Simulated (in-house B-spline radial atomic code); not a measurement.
All numbers are computed, not measured: scalar-relativistic (spin-free one-electron X2C) TPSS, spin-polarised, spherical fractional occupations, Fermi nucleus, basis-set limit (an in-house B-spline radial code). The occupation of the 5f shell is varied from Cm³⁺ ([Rn] 5f7 (high spin)) to Cm²⁺ ([Rn] 5f8 (high spin)), with spherical fractional occupations. Wanted, and plotted below: the total energy less the straight line between the end points, and the eigenvalue of 5f↓ (the dashed line is minus the energy to take the whole electron out).

The curve is convex (below the straight line), with the largest deviation among the points computed, −1.65 eV, at 0.5. The end points differ by 20.8 eV, the energy to take the electron out. The eigenvalue, which is the slope of the energy (Janak's theorem), moves from −25.9 eV at 0.12 to −14.3 eV at 1; for a straight line it would stay constant, and a parabola would sag by an eighth of this change, scaled to a whole electron, 1.64 eV. Convexity is the mark of the delocalisation error, which puts fractional charges too low; for p, d and f shells the spherical spreading of the fraction adds to it.

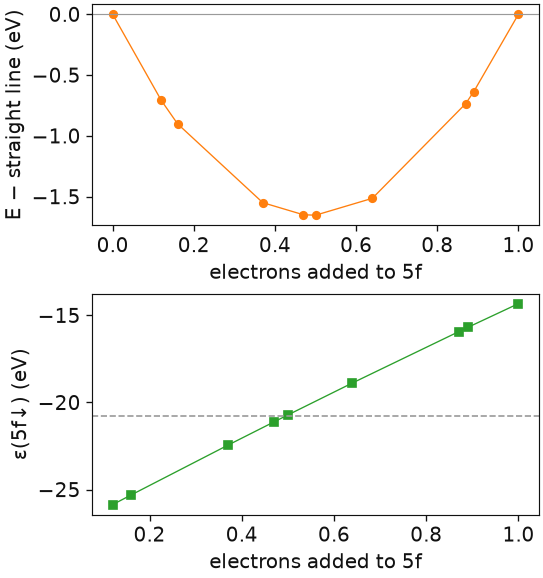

Timing: 10 timed runs behind this took 0.43 to 0.48 s of wall time each (median 0.47 s), on one thread (processor not recorded).
